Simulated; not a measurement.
Geometry relaxation, with input and output: CH7FGaN (part 2 of 2)

Continued. System: CH7FGaN. Method: RKS PBE0-D4/def2-TZVP. The geometry is a transition state displaced along its imaginary mode. The reaction was set up to form Ga1–F6 and H2–H5 and to break Ga1–H2 and H5–F6 (atoms counted from 1 in the order of the input); sticks are drawn by distance alone.

Geometry of the input (Å):
```
Ga -0.0625  0.2011  0.2755
H  0.8891  1.0232  1.3072
C  0.1400  0.5322  -1.6417
N  -1.4402  -0.5978  1.1587
H  1.6846  -0.1565  1.2231
F  1.7892  -0.9112  0.9163
H  1.1939  0.5674  -1.9241
H  -0.2866  1.5233  -1.8274
H  -0.3740  -0.1891  -2.2759
H  -1.3252  -0.9410  2.0962
H  -2.2085  -1.0514  0.6920
```

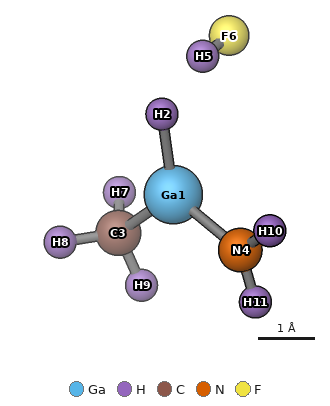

*The geometry at step 22 of the log (ball-and-stick view, seen at a tilt; atoms are numbered from 1 in the order of the input).*

Trajectory as extended XYZ, continued
```
11
Properties=species:S:1:pos:R:3:forces:R:3 step=5 energy=-57726.53473
Ga   -0.1135    0.3023    0.3476   -0.1323   0.0526  -0.0806
H     0.7900    1.0506    1.4254    0.0236   0.0169   0.0299
C     0.0875    0.5425   -1.5869   -0.0082  -0.0362   0.0457
N    -1.5268   -0.5772    1.0842    0.0780   0.0078   0.0032
H     2.0288   -0.2038    1.2586    0.0017  -0.0288  -0.0109
F     2.0894   -0.9816    0.7422    0.0744  -0.0254   0.0388
H     1.1423    0.4734   -1.8614   -0.0355   0.0045   0.0008
H    -0.2774    1.5273   -1.8897    0.0087  -0.0052   0.0106
H    -0.4695   -0.2125   -2.1451    0.0082   0.0101   0.0146
H    -1.6074   -0.7532    2.0721    0.0024   0.0090  -0.0475
H    -2.1434   -1.1678    0.5528   -0.0211  -0.0053  -0.0045
11
Properties=species:S:1:pos:R:3:forces:R:3 step=7 energy=-57726.53468 accepted=F
Ga   -0.1399    0.3384    0.3479    0.0458  -0.1090  -0.1733
H     0.8023    1.0400    1.4167   -0.0415   0.0115   0.0748
C     0.0689    0.5348   -1.5856    0.0480   0.0109   0.0936
N    -1.5211   -0.5970    1.0587    0.0864   0.0848   0.1244
H     2.0324   -0.2407    1.3102   -0.0838   0.4751   0.3054
F     2.2254   -0.9536    0.7571    0.1508  -0.4998  -0.2910
H     1.1195    0.4544   -1.8706   -0.0210  -0.0074   0.0354
H    -0.2833    1.5224   -1.8787   -0.0447   0.1181  -0.1284
H    -0.5034   -0.2147   -2.1310   -0.0391  -0.0211  -0.0139
H    -1.6154   -0.7531    2.0467   -0.0626  -0.0219   0.0322
H    -2.1853   -1.1308    0.5286   -0.0382  -0.0412  -0.0593
11
Properties=species:S:1:pos:R:3:forces:R:3 step=9 energy=-57726.54921
Ga   -0.1485    0.3294    0.3419    0.0283  -0.0528   0.0201
H     0.8052    0.9900    1.4325   -0.0047   0.0081  -0.0007
C     0.0559    0.5430   -1.5863    0.0109   0.0210  -0.0343
N    -1.5372   -0.5885    1.0597   -0.0697  -0.0444   0.0125
H     2.0665   -0.1967    1.2755    0.0337  -0.1624  -0.1056
F     2.3077   -0.9741    0.8102   -0.0203   0.1651   0.1174
H     1.1066    0.4454   -1.8650   -0.0102  -0.0030   0.0055
H    -0.2851    1.5314   -1.9024   -0.0049   0.0078  -0.0120
H    -0.5213   -0.2086   -2.1268   -0.0082   0.0071  -0.0059
H    -1.6494   -0.7550    2.0456    0.0060   0.0087  -0.0326
H    -2.2004   -1.1160    0.5152    0.0390   0.0450   0.0356
11
Properties=species:S:1:pos:R:3:forces:R:3 step=12 energy=-57726.55513
Ga   -0.1502    0.3069    0.3237   -0.0215  -0.0269  -0.0296
H     0.8243    0.9455    1.4092   -0.0052  -0.0059   0.0028
C     0.0385    0.5470   -1.6060    0.0004  -0.0041   0.0186
N    -1.5425   -0.5961    1.0534   -0.0014   0.0069  -0.0149
H     2.0539   -0.1889    1.3025    0.0597  -0.1290  -0.0755
F     2.4130   -0.9603    0.9075   -0.0401   0.1316   0.0819
H     1.0834    0.4287   -1.8977   -0.0053   0.0001  -0.0031
H    -0.2811    1.5502   -1.8968    0.0040   0.0123  -0.0076
H    -0.5649   -0.1775   -2.1548   -0.0017   0.0037   0.0021
H    -1.6403   -0.7604    2.0404   -0.0146  -0.0102   0.0008
H    -2.2339   -1.0950    0.5186    0.0257   0.0216   0.0245
11
Properties=species:S:1:pos:R:3:forces:R:3 step=14 energy=-57726.55718
Ga   -0.1570    0.2968    0.3195   -0.0086   0.0028   0.0005
H     0.8231    0.9214    1.4082    0.0000  -0.0069  -0.0018
C     0.0349    0.5459   -1.6072   -0.0041   0.0001  -0.0060
N    -1.5538   -0.5942    1.0525   -0.0105  -0.0063  -0.0090
H     2.0604   -0.1810    1.2971    0.0467  -0.0860  -0.0479
F     2.4620   -0.9419    0.9250   -0.0272   0.0879   0.0549
H     1.0780    0.4134   -1.8989   -0.0019  -0.0010  -0.0039
H    -0.2689    1.5556   -1.8942    0.0056  -0.0028   0.0040
H    -0.5787   -0.1670   -2.1597   -0.0026   0.0051  -0.0038
H    -1.6484   -0.7643    2.0389   -0.0077  -0.0036  -0.0005
H    -2.2515   -1.0847    0.5188    0.0102   0.0106   0.0134
11
Properties=species:S:1:pos:R:3:forces:R:3 step=16 energy=-57726.56092
Ga   -0.1712    0.2848    0.3101   -0.0192  -0.0118  -0.0097
H     0.8304    0.8774    1.3936    0.0091  -0.0021   0.0093
C     0.0186    0.5458   -1.6155   -0.0051  -0.0104  -0.0025
N    -1.5726   -0.5959    1.0460    0.0041   0.0001  -0.0131
H     2.0838   -0.1709    1.3003    0.0394  -0.0564  -0.0186
F     2.5739   -0.9097    0.9982   -0.0256   0.0612   0.0267
H     1.0547    0.3750   -1.9135   -0.0085   0.0027  -0.0037
H    -0.2448    1.5703   -1.8889    0.0075   0.0028   0.0022
H    -0.6255   -0.1349   -2.1740    0.0000   0.0060   0.0016
H    -1.6604   -0.7794    2.0306   -0.0047   0.0044   0.0037
H    -2.2869   -1.0625    0.5132    0.0029   0.0035   0.0040
11
Properties=species:S:1:pos:R:3:forces:R:3 step=18 energy=-57726.56147 accepted=F
Ga   -0.1737    0.2542    0.2988   -0.0765  -0.0159  -0.0547
H     0.8534    0.7998    1.3794   -0.0005   0.0197   0.0204
C     0.0007    0.5434   -1.6252    0.0022  -0.0200  -0.0184
N    -1.5884   -0.6036    1.0356    0.0105   0.0030  -0.0153
H     2.0870   -0.1561    1.2962    0.1995  -0.1801  -0.0209
F     2.7021   -0.8397    1.0928   -0.1530   0.1692   0.0386
H     1.0211    0.3179   -1.9446   -0.0439   0.0140   0.0007
H    -0.2038    1.5895   -1.8699    0.0161  -0.0332   0.0073
H    -0.6934   -0.0845   -2.1884    0.0333   0.0334   0.0303
H    -1.6806   -0.7830    2.0207   -0.0011  -0.0046   0.0009
H    -2.3245   -1.0378    0.5046    0.0135   0.0145   0.0112
11
Properties=species:S:1:pos:R:3:forces:R:3 step=20 energy=-57726.56417
Ga   -0.1826    0.2481    0.2983   -0.0412   0.0383  -0.0085
H     0.8349    0.8054    1.3847    0.0018  -0.0150  -0.0015
C    -0.0052    0.5413   -1.6238    0.0193  -0.0274   0.0000
N    -1.5986   -0.6119    1.0291    0.0037  -0.0006   0.0118
H     2.1378   -0.1536    1.3170    0.0012   0.0020   0.0012
F     2.7371   -0.8305    1.0788    0.0024   0.0028   0.0003
H     1.0087    0.2917   -1.9418   -0.0014   0.0066  -0.0219
H    -0.1815    1.5922   -1.8657    0.0093   0.0013   0.0136
H    -0.7121   -0.0652   -2.1914   -0.0015  -0.0026   0.0095
H    -1.7034   -0.7721    2.0162    0.0021  -0.0136  -0.0033
H    -2.3350   -1.0454    0.4986    0.0044   0.0083  -0.0011
11
Properties=species:S:1:pos:R:3:forces:R:3 step=22 energy=-57726.56470
Ga   -0.1880    0.2536    0.2980   -0.0055   0.0048  -0.0067
H     0.8322    0.8018    1.3853    0.0072  -0.0059   0.0038
C    -0.0049    0.5401   -1.6243    0.0006  -0.0020  -0.0007
N    -1.6010   -0.6104    1.0289    0.0052   0.0033   0.0081
H     2.1388   -0.1547    1.3173   -0.0106   0.0190   0.0063
F     2.7473   -0.8241    1.0835    0.0124  -0.0113  -0.0042
H     1.0064    0.2851   -1.9462    0.0018  -0.0018  -0.0021
H    -0.1748    1.5921   -1.8658    0.0033   0.0002   0.0002
H    -0.7173   -0.0626   -2.1889   -0.0042   0.0007   0.0008
H    -1.6993   -0.7822    2.0148   -0.0047  -0.0054  -0.0062
H    -2.3395   -1.0384    0.4973   -0.0055  -0.0014   0.0007
11
Properties=species:S:1:pos:R:3:forces:R:3 step=24 energy=-57726.56513
Ga   -0.2030    0.2350    0.3034   -0.0001  -0.0178  -0.0039
H     0.8251    0.7468    1.3993    0.0020   0.0093   0.0085
C    -0.0099    0.5298   -1.6171    0.0053   0.0248  -0.0508
N    -1.6345   -0.6129    1.0189    0.0103   0.0039  -0.0057
H     2.1923   -0.1203    1.3161    0.0213  -0.0467  -0.0310
F     2.8406   -0.7508    1.0773   -0.0338   0.0452   0.0205
H     0.9824    0.2102   -1.9473   -0.0565   0.0171   0.0165
H    -0.1084    1.5958   -1.8467    0.0088  -0.0735   0.0092
H    -0.7654   -0.0186   -2.1845    0.0436   0.0355   0.0302
H    -1.7390   -0.7970    2.0019   -0.0091  -0.0032  -0.0053
H    -2.3804   -1.0179    0.4787    0.0083   0.0055   0.0119
11
Properties=species:S:1:pos:R:3:forces:R:3 step=26 energy=-57726.56502 accepted=F
Ga   -0.2074    0.2285    0.2991    0.1083   0.0433   0.0841
H     0.8271    0.7383    1.4028   -0.0657  -0.0237  -0.0712
C    -0.0090    0.5294   -1.6181    0.0107   0.0181  -0.0611
N    -1.6367   -0.6129    1.0206   -0.0342  -0.0234   0.0033
H     2.1857   -0.1208    1.3084   -0.0100  -0.0070  -0.0096
F     2.8483   -0.7401    1.0820    0.0023   0.0053   0.0018
H     0.9822    0.2081   -1.9479   -0.0350   0.0090   0.0170
H    -0.1026    1.5955   -1.8445    0.0045  -0.0426   0.0101
H    -0.7637   -0.0131   -2.1907    0.0197   0.0182   0.0200
H    -1.7379   -0.7965    2.0041   -0.0030  -0.0001  -0.0010
H    -2.3860   -1.0164    0.4844    0.0024   0.0030   0.0066
11
Properties=species:S:1:pos:R:3:forces:R:3 step=28 energy=-57726.56581
Ga   -0.2030    0.2319    0.3055    0.0082  -0.0059   0.0017
H     0.8230    0.7458    1.4033   -0.0013   0.0002   0.0015
C    -0.0058    0.5280   -1.6138   -0.0056   0.0024  -0.0010
N    -1.6329   -0.6184    1.0196   -0.0005   0.0018   0.0003
H     2.1778   -0.1185    1.3002   -0.0016   0.0009  -0.0010
F     2.8424   -0.7345    1.0710    0.0001   0.0012  -0.0008
H     0.9795    0.1956   -1.9460    0.0019  -0.0036   0.0051
H    -0.0886    1.5936   -1.8402    0.0007   0.0015  -0.0041
H    -0.7684   -0.0069   -2.1811   -0.0005   0.0030  -0.0019
H    -1.7432   -0.7988    2.0026   -0.0003  -0.0001   0.0001
H    -2.3809   -1.0177    0.4788   -0.0012  -0.0014   0.0002
11
Properties=species:S:1:pos:R:3:forces:R:3 step=31 energy=-57726.56603
Ga   -0.2083    0.2213    0.3109    0.0200   0.0087   0.0133
H     0.8148    0.7295    1.4152   -0.0070  -0.0004  -0.0061
C    -0.0008    0.5222   -1.6061   -0.0065   0.0068  -0.0167
N    -1.6427   -0.6255    1.0185   -0.0193  -0.0075   0.0019
H     2.1818   -0.0960    1.2825    0.0174  -0.0174  -0.0029
F     2.8610   -0.6946    1.0473   -0.0147   0.0157   0.0025
H     0.9692    0.1480   -1.9407   -0.0103   0.0011   0.0068
H    -0.0351    1.5924   -1.8253    0.0013  -0.0159  -0.0001
H    -0.7870    0.0254   -2.1767    0.0128   0.0085   0.0041
H    -1.7611   -0.8054    2.0006    0.0087   0.0030   0.0014
H    -2.3918   -1.0173    0.4737   -0.0024  -0.0025  -0.0040
11
Properties=species:S:1:pos:R:3:forces:R:3 step=33 energy=-57726.56612
Ga   -0.2112    0.2204    0.3138    0.0205   0.0094   0.0130
H     0.8098    0.7276    1.4208   -0.0058  -0.0032  -0.0070
C     0.0013    0.5203   -1.6028   -0.0048   0.0080  -0.0121
N    -1.6474   -0.6260    1.0184   -0.0204  -0.0105   0.0021
H     2.1834   -0.0911    1.2782    0.0301  -0.0246  -0.0102
F     2.8663   -0.6813    1.0322   -0.0295   0.0254   0.0093
H     0.9660    0.1314   -1.9357   -0.0075   0.0007   0.0041
H    -0.0160    1.5908   -1.8217    0.0016  -0.0126   0.0008
H    -0.7912    0.0359   -2.1749    0.0092   0.0044   0.0030
H    -1.7668   -0.8084    2.0000    0.0093   0.0044   0.0018
H    -2.3942   -1.0195    0.4717   -0.0026  -0.0014  -0.0047
11
Properties=species:S:1:pos:R:3:forces:R:3 step=35 energy=-57726.56622
Ga   -0.2164    0.2185    0.3203    0.0150   0.0056   0.0078
H     0.8006    0.7241    1.4313   -0.0054  -0.0010  -0.0024
C     0.0066    0.5166   -1.5956    0.0002   0.0056  -0.0028
N    -1.6558   -0.6286    1.0184   -0.0155  -0.0095   0.0010
H     2.1876   -0.0769    1.2689    0.0203  -0.0196  -0.0156
F     2.8686   -0.6583    0.9989   -0.0208   0.0191   0.0121
H     0.9611    0.1003   -1.9246   -0.0026   0.0001  -0.0001
H     0.0212    1.5869   -1.8140    0.0011  -0.0037   0.0016
H    -0.7967    0.0552   -2.1711    0.0012  -0.0018   0.0003
H    -1.7774   -0.8139    1.9991    0.0072   0.0046   0.0010
H    -2.3993   -1.0239    0.4683   -0.0006   0.0005  -0.0030
11
Properties=species:S:1:pos:R:3:forces:R:3 step=37 energy=-57726.56620 accepted=F
Ga   -0.2200    0.2144    0.3266   -0.0018  -0.0088  -0.0018
H     0.7961    0.7122    1.4413   -0.0085   0.0085   0.0006
C     0.0120    0.5130   -1.5883    0.0018   0.0003  -0.0020
N    -1.6631   -0.6329    1.0179   -0.0011   0.0020  -0.0010
H     2.1871   -0.0596    1.2475   -0.0126   0.0053   0.0097
F     2.8729   -0.6344    0.9778    0.0206  -0.0112  -0.0089
H     0.9568    0.0734   -1.9158   -0.0053   0.0023  -0.0003
H     0.0544    1.5829   -1.8042   -0.0012  -0.0036   0.0001
H    -0.8011    0.0721   -2.1665    0.0048   0.0024   0.0034
H    -1.7885   -0.8161    1.9986    0.0019  -0.0002  -0.0011
H    -2.4064   -1.0249    0.4652    0.0013   0.0030   0.0014
11
Properties=species:S:1:pos:R:3:forces:R:3 step=39 energy=-57726.56628
Ga   -0.2188    0.2149    0.3245   -0.0017   0.0023   0.0007
H     0.7958    0.7179    1.4383   -0.0008  -0.0015  -0.0005
C     0.0100    0.5140   -1.5907    0.0010  -0.0028   0.0034
N    -1.6615   -0.6312    1.0178   -0.0028  -0.0013  -0.0015
H     2.1889   -0.0678    1.2554    0.0011  -0.0009   0.0005
F     2.8750   -0.6419    0.9843    0.0002   0.0009  -0.0001
H     0.9584    0.0834   -1.9188    0.0020  -0.0010  -0.0023
H     0.0420    1.5840   -1.8072   -0.0004   0.0038   0.0001
H    -0.7992    0.0655   -2.1680   -0.0017  -0.0014  -0.0009
H    -1.7853   -0.8153    1.9985    0.0018   0.0011  -0.0002
H    -2.4053   -1.0235    0.4660    0.0013   0.0008   0.0007
```

Key numbers

| quantity | value |
| --- | --- |
| outcome | converged |
| total energy | −57726.5663 eV |
| mean-field energy | −57726.4264 eV |
| dispersion energy | −0.1399 eV |
| SCF solution under orbital rotations | stable |
| largest force (length of the vector) at the end | 0.004 eV/Å |
| dipole moment | 2.94 D |
| wall time | 33 s (CPU time 3.5 min) |
| peak memory | 0.52 GiB |

Hardware: 8 threads of Intel Xeon 6975P-C. The host was shared, and the program was a development build.
